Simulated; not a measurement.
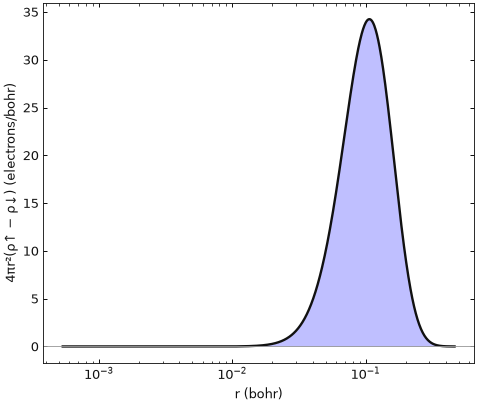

Pu⁷⁰⁺ (Z = 94, 24 electrons); electrons: [Ar] 3d6 (high spin). Computed with the in-house radial solver: scalar-relativistic Kohn-Sham, PBEsol, spin-polarised, spherical densities, finite nucleus.

The plot shows the radial spin density.

What does the plot show?

The curve integrates to 4 unpaired electrons, held by 3d (+4). Its largest value, 34.2 electrons/bohr, lies near r = 0.11 bohr. Regions of the opposite sign are negligible.

Time and hardware: the run behind this took 0.12 s of wall time on one thread (processor not recorded).
